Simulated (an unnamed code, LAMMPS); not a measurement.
# Ionic liquid ethylammonium Br- with Li salt at 300 K (174 atoms): cost and accuracy of settings, part 3 of 4

Aim: see how far forces, energy, pressure and gap of ionic liquid ethylammonium Br- with Li salt at 300 K (174 atoms) move when the settings change, and what each change costs. A setting counts as converged where the r.m.s. difference of forces stays under 1 % of the r.m.s. force.

unnamed code; Kohn-Sham DFT, PBE+D4, PAW (set soft_2), plane waves.

The cell: 28 C, 14 N, 112 H, 17 Br and 3 Li. The network of contacts between molecules at the start is that of the classical potential that made the cell. The density was typed from a rule of thumb and may lie off the real one at this temperature. Only the Γ point is sampled, in a cell whose shortest periodic width is 13 Å.

So far. Step 6 (Cutoff 600 eV): Forces differ from the reference by 5.8 meV/Å r.m.s., 0.70 % of their size, within a tolerance of 1 %; the energy by -2.8 meV/atom and the pressure by -0.027 GPa. It took 19 s and 9 cycles; the reference's time can't be set against it, since the two runs asked for unlike analyses. Step 7 (Charge -1 (smearing 0.025 eV, spin polarised)): Forces differ from the reference by 25 meV/Å r.m.s., 3.1 % of their size. It took 1.3 times the reference's time (shared host, so rough).

### 8. Cutoff 250 eV

The basis is cut, and this run measures the price in accuracy. It goes from 420 to 250 eV.

Contents of input.yaml:

```yaml
crystal:
  lattice:
    - [12.73676, 0.0, 0.0]
    - [0.0, 12.73676, 0.0]
    - [0.0, 0.0, 12.73676]
  atoms:
    [... the 174 atom lines of step 3 ...]
kpoints:
  mp_grid: { grid: [1, 1, 1] }
hamiltonian:
  xc: pbe
  dispersion: d4
scf:
  occupations: { method: fixed }
output:
  forces: true
  stress: true
  populations: true
  dos:
    method: { smearing: { sigma: 0.08 } }
    de: 0.1
    projected: { site_lists: { Br: [Br], C: [C], H: [H], Li: [Li], "N": ["N"] } }
  eigenvalues: true
basis:
  ecutwfc: "250 eV"
```

On the command line:

```console
$ dft run input.yaml --threads 8 --pin off --max-ram 15872MiB --backend cpu --events-out ev --progress --plain --runs-dir out
```

Numbers of over 12 decimals in the logs are rounded to 6 here.

The program printed:

```text
Warning: basis.ecutwfc = 250 eV is below the records' recommended 420 eV, and the density's cutoff is lower with it unless basis.ecutrho_ratio is high enough to keep the records' density cutoff: compare with a run at a higher cutoff
[...]
Crystal: 174 atoms, lattice volume = 2066.222 Å³
Basis set: ecut = 250 eV, 18613 PW (Γ), exchange–correlation on 144×144×144 points (8 copies of the dense FFT grid, shifted against one another)
Bands: 385, of which v1, the nominal top of the filled ones, is band 211 counted from 1 (210 counted from 0)
Symmetry: 1 space group operations
[...]
k-points: 1
[...]
SCF iter   1: F=—  HF=-62130.478666 eV  |F-HF|=—  |Δ(HF+E_count)|=         —  Δρ=1.62e-2  dr2=2.22e0  ethr=1.77e-3  ⟨swp⟩=5.0  Hψ=1406  notcnv=0  defer=170
[...]
SCF iter   9: F=-62130.388500 eV  HF=-62130.388500 eV  |F-HF|=3.91e-9  |Δ(HF+E_count)|=   2.50e-7  Δρ=9.90e-7  dr2=2.52e-8  ethr=2.37e-11  ⟨swp⟩=19.0  Hψ=3101  notcnv=0
[...]
SCF 1 converged in 9 iterations: F = -62130.388500 eV  dr2 = 2.52e-8
[...]
SCF converged after 9 iterations
Free energy (F): -62130.388500 eV
[...]
Internal energy: -62130.388500 eV  (E = F + TS)
E sigma→0 (E₀):  -62130.388500 eV
Fermi energy:    0.020137 eV
[...]
--- Forces (eV/Å), atoms counted from 1 ---
  atom   1  C     -1.12678295    -1.79267522    -0.17875987
  atom   2  C     -2.81743749    -0.16694745    -1.10253218
  atom   3  N      1.65866168     0.16250780     1.94481080
  atom   4  H      1.01314178     0.97658663    -1.08920805
  atom   5  H      0.82438128     0.17444098    -0.16719456
  atom   6  H     -0.40934641     0.13826440     0.07175238
  atom   7  H      0.70723377     0.33147194     0.17821774
  atom   8  H      0.50329532     0.40769639     0.87642921
  atom   9  H     -0.57173102    -0.46866330    -0.52949528
  atom  10  H      0.20725531    -0.24440806     0.04724531
  atom  11  H      0.12692628     0.39006402     0.09257657
  atom  12  C      0.01633353     0.40347531    -0.28387827
  atom  13  C      0.30310267    -3.04538352    -2.13954531
  atom  14  N      0.47976505    -0.30784835     0.48760360
[...]
atom 173  Li    -0.31501936     0.27109870    -0.28984295
  atom 174  Li     0.02933127     0.26808734    -0.28608730
  max |Σ_I F_I| component: 8.55e-5 eV/Å
--- Stress (GPa, compression-positive) ---
        1.282803      -0.236861       0.390140
       -0.236862       1.371514      -0.026711
        0.390140      -0.026711       1.463268
  P = ⅓ Tr σ = 1.3725 GPa (13.725 kbar)
--- Band table (eV) ---
[...]
--- Löwdin populations: 174 sites ---
  site symbol       q [e]
     0      C      4.4745
     1      C      4.1514
     2      N      5.3361
[...]
173     Li      2.3684
  spilling = 0.011726 (of n_electrons = 422.000000)
```

Run time: 8 s. Hardware: 8 threads of AMD EPYC 9R14 (Zen 4), shared host; peak memory 1.5 GiB; 53 s of CPU time.

The program notes that the cutoff lies under the one recommended for these potentials.

Forces differ from the reference by 186 meV/Å r.m.s., 22 % of their size, far over a tolerance of 1 %; the energy by +235 meV/atom, the pressure by +0.90 GPa and the gap by -0.010 eV. The setting is coarser than the default on purpose.

### 9. Norm-conserving potentials (1240 eV)

Another set of potentials is tried, to see how much of the result hangs on them. Both sets freeze the same number of core electrons. Besides, the cutoff goes from 420 to 1240 eV.

This step: Kohn-Sham DFT, PBE+D4, norm-conserving pseudopotentials, plane waves (unnamed code).

input.yaml, the sections that differ from step 8:

```yaml
hamiltonian:
  xc: pbe
  dispersion: d4
  pseudopotentials: { kind: nc }
output:
  forces: true
  stress: true
  populations: intrinsic
  dos:
    method: { smearing: { sigma: 0.1 } }
    de: 0.1
    projected: { site_lists: { Br: [Br], C: [C], H: [H], Li: [Li], "N": ["N"] } }
  eigenvalues: true
# crystal, kpoints, scf: as in step 8
# basis: removed
```

The program printed:

```text
[...]
Crystal: 174 atoms, lattice volume = 2066.222 Å³
Basis set: ecut = 1240 eV, 205021 PW (Γ), exchange–correlation on 300×300×300 points (8 copies of the dense FFT grid, shifted against one another)
Bands: 385, of which v1, the nominal top of the filled ones, is band 211 counted from 1 (210 counted from 0)
Symmetry: 1 space group operations
[...]
k-points: 1
[...]
SCF iter   1: F=—  HF=-20274.187105 eV  |F-HF|=—  |Δ(HF+E_count)|=         —  Δρ=9.48e-2  dr2=1.98e2  ethr=3.10e-3  ⟨swp⟩=5.0  Hψ=1583  notcnv=0  defer=169
[...]
SCF iter  10: F=—  HF=-20207.054397 eV  |F-HF|=—  |Δ(HF+E_count)|=   3.08e-6  Δρ=4.63e-6  dr2=4.14e-7  ethr=5.41e-10  ⟨swp⟩=3.0  Hψ=447  notcnv=0  defer=172
SCF iter  11: F=-20207.054398 eV  HF=-20207.054398 eV  |F-HF|=2.60e-8  |Δ(HF+E_count)|=   2.57e-7  Δρ=9.82e-7  dr2=1.91e-8  ethr=2.37e-11  ⟨swp⟩=25.0  Hψ=4088  notcnv=0
[...]
SCF 1 converged in 11 iterations: F = -20207.054398 eV  dr2 = 1.91e-8
SCF converged after 11 iterations
Free energy (F): -20207.054398 eV
[...]
Internal energy: -20207.054398 eV  (E = F + TS)
E sigma→0 (E₀):  -20207.054398 eV
Fermi energy:    0.020753 eV
[...]
Σ components = -20207.054398   (vs F -20207.054398, Δ=0.00e0)
--- Forces (eV/Å), atoms counted from 1 ---
  atom   1  C     -1.20069225    -1.80074847     0.20058053
  atom   2  C     -2.48198614    -0.61502206    -1.17842011
  atom   3  N      1.07899240     0.65286293     1.55264170
  atom   4  H      0.88414712     0.98600994    -1.04999210
[...]
atom 174  Li     0.02939562     0.26464084    -0.28099975
  max |Σ_I F_I| component: 5.03e-5 eV/Å
--- Stress (GPa, compression-positive) ---
        0.273606      -0.243320       0.285557
       -0.243320       0.478442       0.068719
        0.285557       0.068719       0.592620
  P = ⅓ Tr σ = 0.4482 GPa (4.482 kbar)
--- Band table (eV) ---
[...]
--- intrinsic populations: 174 sites ---
  site symbol       q [e]
     0      C      4.5141
     1      C      4.1924
     2      N      5.4152
[...]
173     Li      2.3445
  spilling = 0.000000 (of n_electrons = 422.000000)
```

Run time: 44 s. Hardware: 8 threads; peak memory 9.8 GiB; 5.4 min of CPU time.

Forces differ from the reference by 8.5 meV/Å r.m.s., 1.0 % of their size; the pressure by -0.027 GPa. It took 44 s and 11 cycles; the reference's time can't be set against it, since the two runs asked for unlike analyses.

### 10. Dispersion D3(BJ)+ATM

One dispersion term is swapped for another; the reference holds D4. Such a term doesn't depend on the density, so the levels stay.

This step: Kohn-Sham DFT, PBE+D3(BJ) with three-body term, PAW (set soft_2), plane waves (unnamed code).

Edit input.yaml of step 9 so:

```diff
@@ -11,4 +11,3 @@
   xc: pbe
-  dispersion: d4
-  pseudopotentials: { kind: nc }
+  dispersion: d3bjatm
 scf:
@@ -18,3 +17,3 @@
   stress: true
-  populations: intrinsic
+  populations: true
   dos:
```

The program printed:

```text
[...]
Crystal: 174 atoms, lattice volume = 2066.222 Å³
Basis set: ecut = 420 eV, 40339 PW (Γ), exchange–correlation on 180×180×180 points (8 copies of the dense FFT grid, shifted against one another)
Bands: 385, of which v1, the nominal top of the filled ones, is band 211 counted from 1 (210 counted from 0)
Symmetry: 1 space group operations
[...]
k-points: 1
[...]
SCF iter   1: F=—  HF=-62172.552462 eV  |F-HF|=—  |Δ(HF+E_count)|=         —  Δρ=3.26e-3  dr2=4.40e-1  ethr=1.77e-3  ⟨swp⟩=5.0  Hψ=1406  notcnv=0  defer=170
[...]
SCF iter   8: F=—  HF=-62172.418510 eV  |F-HF|=—  |Δ(HF+E_count)|=   1.10e-6  Δρ=2.33e-6  dr2=1.28e-7  ethr=2.86e-10  ⟨swp⟩=3.0  Hψ=429  notcnv=0  defer=171
SCF iter   9: F=-62172.418510 eV  HF=-62172.418510 eV  |F-HF|=9.40e-9  |Δ(HF+E_count)|=   8.88e-8  Δρ=6.85e-7  dr2=1.10e-8  ethr=2.37e-11  ⟨swp⟩=19.0  Hψ=3132  notcnv=0
SCF 1 converged in 9 iterations: F = -62172.418510 eV  dr2 = 1.10e-8
[...]
SCF converged after 9 iterations
Free energy (F): -62172.418510 eV
[...]
Internal energy: -62172.418510 eV  (E = F + TS)
E sigma→0 (E₀):  -62172.418510 eV
Fermi energy:    0.017769 eV
[...]
Σ components = -62172.418510   (vs F -62172.418510, Δ=0.00e0)
--- Forces (eV/Å), atoms counted from 1 ---
  atom   1  C     -1.20727503    -1.79485052     0.20858099
  atom   2  C     -2.47875992    -0.62147348    -1.18283423
  atom   3  N      1.04219318     0.67741839     1.53374981
  atom   4  H      0.89856669     0.98557795    -1.04975610
[...]
atom 174  Li     0.00065135     0.25106879    -0.23157656
  max |Σ_I F_I| component: 6.41e-5 eV/Å
--- Stress (GPa, compression-positive) ---
        0.203119      -0.239887       0.291099
       -0.239888       0.412121       0.059939
        0.291099       0.059938       0.518144
  P = ⅓ Tr σ = 0.3778 GPa (3.778 kbar)
--- Band table (eV) ---
[...]
--- Löwdin populations: 174 sites ---
  site symbol       q [e]
     0      C      4.4708
     1      C      4.1542
     2      N      5.3216
[...]
173     Li      2.3678
  spilling = 0.011776 (of n_electrons = 422.000000)
```

The job ended after 12 s (8 threads; peak memory 2.7 GiB; 82 s of CPU time).

Forces differ from the reference by 12 meV/Å r.m.s., 1.4 % of their size; the pressure by -0.098 GPa.

### 11. Functional PBE0+D4

PBE0 mixes in a quarter of exact exchange at all ranges. Besides, the parameters of the dispersion term change with the functional.

This step: Kohn-Sham DFT, PBE0+D4, PAW (set soft_2), plane waves (unnamed code).

Edit input.yaml of step 10 so:

```diff
@@ -10,4 +10,4 @@
 hamiltonian:
-  xc: pbe
-  dispersion: d3bjatm
+  xc: pbe0
+  dispersion: d4
 scf:
```

The program printed:

```text
Warning: output.stress: scf.convergence.dr2_threshold = 1e-7 eV (the SCF's general default) is looser than the 1.6e-9 eV advised for a printed stress (1e-10 eV for each atom of the cell: 174, of which 16 are counted). What an SCF threshold leaves in a stress goes as its square root, and in the free energy as the threshold itself, and one threshold admits the most on a small cell: [...]
Warning: output.stress: scf.exx.energy_threshold = 1e-6 eV is looser than the 1.6e-7 eV advised for a stress under a hybrid functional (1e-8 eV for each atom of the cell: 174, of which 16 are counted). Every SCF of the exchange loop can meet its threshold on dr2 while the loop round them stops early: [...]
[...]
davidson cushion auto → on  (no smearing: the cushion is to keep the highest requested band from converging to the state above it; pin scf.eigensolver.cushion to override)
Crystal: 174 atoms, lattice volume = 2066.222 Å³
Basis set: ecut = 420 eV, 40339 PW (Γ), exchange–correlation on 180×180×180 points (8 copies of the dense FFT grid, shifted against one another)
Bands: 385, of which v1, the nominal top of the filled ones, is band 211 counted from 1 (210 counted from 0)
Symmetry: 1 space group operations
[...]
k-points: 1
[...]
SCF iter   1: F=—  HF=-62170.738291 eV  |F-HF|=—  |Δ(HF+E_count)|=         —  Δρ=3.23e-3  dr2=4.18e-1  ethr=1.77e-3  ⟨swp⟩=9.0  Hψ=2169  notcnv=0
[...]
iter 5 solved again at ethr=2.00e-8 eV; its pass at ethr=3.46e-7 eV (dr2=8.43e-5 eV) is discarded
SCF iter   5: F=-62170.614567 eV  HF=-62170.614489 eV  |F-HF|=7.76e-5  |Δ(HF+E_count)|=   4.12e-4  Δρ=8.02e-5  dr2=8.42e-5  ethr=2.00e-8  ⟨swp⟩=4.0  Hψ=1954  notcnv=0
SCF 1 stopped early in 5 iterations: F = -62170.614567 eV  dr2 = 8.42e-5
[...]
Exchange kernel: α = 0.2500, full range, Wigner–Seitz truncation, v(0) = 5559.8209 eV·Å³, q-mesh 1×1×1, nearest image of the exchange supercell L = 12.74 Å, pair-density grid 64×64×64, without the augmentation charges, whose exchange is taken in its separable form (sized by the pseudopotential files, 90×90×90 at the most)
Frozen-core exchange: fock
SCF iter   1: F=—  HF=-62209.959716 eV  |F-HF|=—  |Δ(HF+E_count)|=         —  Δρ=4.23e-3  dr2=2.26e-1  ethr=2.00e-7  ⟨swp⟩=11.0  Hψ=2559  notcnv=0
[...]
SCF iter   5: F=—  HF=-62210.002032 eV  |F-HF|=—  |Δ(HF+E_count)|=   1.41e-3  Δρ=8.54e-5  dr2=2.02e-4  ethr=1.06e-7  ⟨swp⟩=6.0  Hψ=1248  notcnv=0
SCF iter   6: F=-62210.001978 eV  HF=-62210.001980 eV  |F-HF|=2.20e-6  |Δ(HF+E_count)|=   5.20e-5  Δρ=2.42e-5  dr2=2.93e-5  ethr=4.23e-8  ⟨swp⟩=4.0  Hψ=1073  notcnv=0
SCF 2 stopped early in 6 iterations: F = -62210.001978 eV  dr2 = 2.93e-5
  Residual-converged pass: ⟨swp⟩=4.0  Hψ=970  notcnv=0  max |occ|·‖R‖ = 5.4e-6 eV (tolerance 6.7e-6 eV)  dr2=2.93e-5  dr2_onsite=3.72e-7  max |Δocc| = 0.0e0
[...]
hybrid outer 1: dexx = +1.266e-1 eV, tail = 9.14e-5 eV
[...]
Frozen-core exchange: fock
SCF iter   1: F=—  HF=-62210.003068 eV  |F-HF|=—  |Δ(HF+E_count)|=         —  Δρ=1.62e-5  dr2=5.09e-6  ethr=1.08e-7  ⟨swp⟩=7.0  Hψ=1072  notcnv=0
[...]
SCF iter   4: F=-62210.003069 eV  HF=-62210.003069 eV  |F-HF|=4.22e-10  |Δ(HF+E_count)|=   3.08e-8  Δρ=6.12e-7  dr2=6.91e-9  ethr=4.59e-11  ⟨swp⟩=4.0  Hψ=1046  notcnv=0
SCF 3 converged in 4 iterations: F = -62210.003069 eV  dr2 = 6.91e-9
[...]
hybrid outer 2: dexx = +1.614e-6 eV, tail = 2.36e-8 eV, Δε = 1.12e-3 eV (about 1.88e-5 eV left of the loop's levels), ΔF = 2.06e-3 eV/Å (tail 1.67e-4)
[...]
hybrid SCF converged: 2 outer / 10 inner (+5 warm-up), last move |dexx| = 1.61e-6 eV, tail = 2.36e-8 eV
[...]
Free energy (F): -62210.003069 eV
Frozen-core exchange: fock
[...]
Internal energy: -62210.003069 eV  (E = F + TS)
E sigma→0 (E₀):  -62210.003069 eV
Fermi energy:    -1.174577 eV
[...]
Σ components = -62210.003069   (vs F -62210.003069, Δ=0.00e0)
--- Forces (eV/Å), atoms counted from 1 ---
  atom   1  C     -1.20777949    -1.97076967     0.29430442
  atom   2  C     -2.51659537    -0.71692442    -1.20533988
  atom   3  N      1.14216624     0.61573718     1.70405538
  atom   4  H      0.67393200     1.04991717    -1.00013428
[...]
atom 174  Li     0.03277418     0.25491731    -0.26964800
  max |Σ_I F_I| component: 2.73e-4 eV/Å
--- Stress (GPa, compression-positive) ---
       -1.151551      -0.246563       0.310843
       -0.246564      -0.968566       0.080580
        0.310843       0.080580      -0.836302
  P = ⅓ Tr σ = -0.9855 GPa (-9.855 kbar)
--- Band table (eV) ---
[...]
--- Löwdin populations: 174 sites ---
  site symbol       q [e]
     0      C      4.4639
     1      C      4.1438
     2      N      5.3289
[...]
173     Li      2.3620
  spilling = 0.012093 (of n_electrons = 422.000000)
```

Run time: 2 min. Hardware: 8 threads; peak memory 6.1 GiB; 15 min of CPU time.

The program notes that the exchange threshold is loose for the stress and the SCF threshold is loose for the stress.

Forces differ from the reference by 162 meV/Å r.m.s., 20 % of their size; the pressure by -1.5 GPa and the gap by +1.9 eV. It took 2 min and 15 cycles; the reference's time can't be set against it, since the two runs asked for unlike analyses. The program warns that the dispersion model switches parameters near this geometry, so part of the change in forces and pressure may be an artefact.

### 12. Changed: hamiltonian.dispersion = "d3bj"

Changed here: hamiltonian.dispersion = "d3bj".

This step: Kohn-Sham DFT, PBE+D3(BJ), PAW (set soft_2), plane waves (unnamed code).

Edit input.yaml of step 11 so:

```diff
@@ -10,4 +10,4 @@
 hamiltonian:
-  xc: pbe0
-  dispersion: d4
+  xc: pbe
+  dispersion: d3bj
 scf:
@@ -19,3 +19,3 @@
   dos:
-    method: { smearing: { sigma: 0.1 } }
+    method: { smearing: { sigma: 0.08 } }
     de: 0.1
```

The program printed:

```text
[...]
Crystal: 174 atoms, lattice volume = 2066.222 Å³
Basis set: ecut = 420 eV, 40339 PW (Γ), exchange–correlation on 180×180×180 points (8 copies of the dense FFT grid, shifted against one another)
Bands: 385, of which v1, the nominal top of the filled ones, is band 211 counted from 1 (210 counted from 0)
Symmetry: 1 space group operations
[...]
k-points: 1
[...]
SCF iter   1: F=—  HF=-62172.979036 eV  |F-HF|=—  |Δ(HF+E_count)|=         —  Δρ=3.26e-3  dr2=4.40e-1  ethr=1.77e-3  ⟨swp⟩=5.0  Hψ=1406  notcnv=0  defer=170
[...]
SCF iter   8: F=—  HF=-62172.845084 eV  |F-HF|=—  |Δ(HF+E_count)|=   1.10e-6  Δρ=2.33e-6  dr2=1.28e-7  ethr=2.86e-10  ⟨swp⟩=3.0  Hψ=429  notcnv=0  defer=171
SCF iter   9: F=-62172.845084 eV  HF=-62172.845084 eV  |F-HF|=9.40e-9  |Δ(HF+E_count)|=   8.88e-8  Δρ=6.85e-7  dr2=1.10e-8  ethr=2.37e-11  ⟨swp⟩=19.0  Hψ=3132  notcnv=0
SCF 1 converged in 9 iterations: F = -62172.845084 eV  dr2 = 1.10e-8
[...]
SCF converged after 9 iterations
Free energy (F): -62172.845084 eV
[...]
Internal energy: -62172.845084 eV  (E = F + TS)
E sigma→0 (E₀):  -62172.845084 eV
Fermi energy:    0.017769 eV
[...]
Σ components = -62172.845084   (vs F -62172.845084, Δ=0.00e0)
--- Forces (eV/Å), atoms counted from 1 ---
  atom   1  C     -1.20737801    -1.79450830     0.20840111
  atom   2  C     -2.47847075    -0.62120367    -1.18307263
  atom   3  N      1.04216427     0.67800929     1.53411510
  atom   4  H      0.89846788     0.98561847    -1.05004340
[...]
atom 174  Li     0.00048452     0.25146742    -0.23176823
  max |Σ_I F_I| component: 6.41e-5 eV/Å
--- Stress (GPa, compression-positive) ---
        0.138939      -0.239655       0.291285
       -0.239655       0.348079       0.059323
        0.291285       0.059323       0.453472
  P = ⅓ Tr σ = 0.3135 GPa (3.135 kbar)
--- Band table (eV) ---
[...]
--- Löwdin populations: 174 sites ---
  site symbol       q [e]
     0      C      4.4708
     1      C      4.1542
     2      N      5.3216
[...]
173     Li      2.3678
  spilling = 0.011776 (of n_electrons = 422.000000)
```

It took 11 s on 8 threads; peak memory 2.7 GiB; 79 s of CPU time.

Forces differ from the reference by 12 meV/Å r.m.s., 1.4 % of their size; the pressure by -0.16 GPa.

### 13. Cost against change

Differences are against the plane-wave reference (Kohn-Sham DFT, PBE+D4, PAW (set soft_2), plane waves), whose r.m.s. force component is 0.829 eV/Å. Energies are set beside the reference only for runs with its functional, potentials and electron count. The program adds a Pulay correction for the finite basis to its stress, so pressure follows the cutoff otherwise than in a code without one. Times are for 8 threads of AMD EPYC 9R14 (Zen 4), shared host. The reference's time includes grids, which some other runs skip.

| run | Δ force, r.m.s. (meV/Å) | share of r.m.s. force (%) | Δ energy (meV/atom) | Δ pressure (GPa) | Δ gap (eV) | cycles | time | host memory (GiB) |
| --- | --- | --- | --- | --- | --- | --- | --- | --- |
| reference | - | - | - | - | - | 9 | 12 s | 2.7 |
| functional RPBE+D4 ‡ | 76.3 | 9.20 | - | 0.222 | 0.172 | 9 | 12 s | 2.7 |
| support functions low | 7.12 | 0.858 | -3.39 | -0.021 | -4.0e-4 | 11 | 50 s | 2.5 |
| cutoff 600 eV | 5.83 | 0.703 | -2.78 | -0.0267 | -2.0e-4 | 9 | 19 s | 4.3 |
| charge -1 (smearing 0.025 eV, spin polarised) | 25.4 | 3.06 | - | - | - | 12 | 16 s | 4.1 |
| cutoff 250 eV | 186 | 22.4 | 235 | 0.897 | -0.0104 | 9 | 8 s | 1.5 |
| norm-conserving potentials (1240 eV) | 8.52 | 1.03 | - | -0.0273 | 0.0027 | 11 | 44 s | 9.8 |
| dispersion D3(BJ)+ATM | 11.9 | 1.43 | - | -0.0977 | 0 | 9 | 12 s | 2.7 |
| functional PBE0+D4 ‡ | 162 | 19.6 | - | -1.46 | 1.91 | 15 | 2 min | 6.1 |
| hamiltonian.dispersion = "d3bj" | 11.8 | 1.43 | - | -0.162 | 0 | 9 | 11 s | 2.7 |

‡ The program warns that the dispersion model switches parameters near this geometry, so part of these differences may be an artefact.

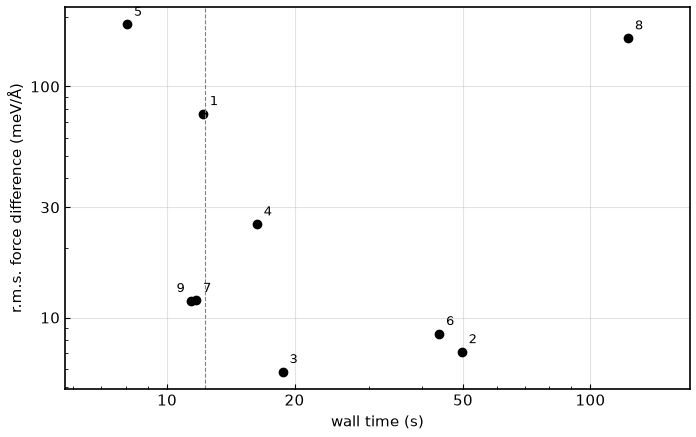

Force difference from the reference against wall time; the dashed line marks the reference's time. Points: 1 functional RPBE+D4; 2 support functions low; 3 cutoff 600 eV; 4 charge -1 (smearing 0.025 eV, spin polarised); 5 cutoff 250 eV; 6 norm-conserving potentials (1240 eV); 7 dispersion D3(BJ)+ATM; 8 functional PBE0+D4; 9 hamiltonian.dispersion = "d3bj".

(Part 3 of 4 ends here.)

[Logs are printed without paths, hosts, clocks, repeated set-up lines and the standing remarks that a program may print on its own settings, such as how far it seeks lower states.]

[Hosts, paths, dates, database ids (printed as entryN), source tags and the programs' standing remarks are cut or masked in the printed files.]
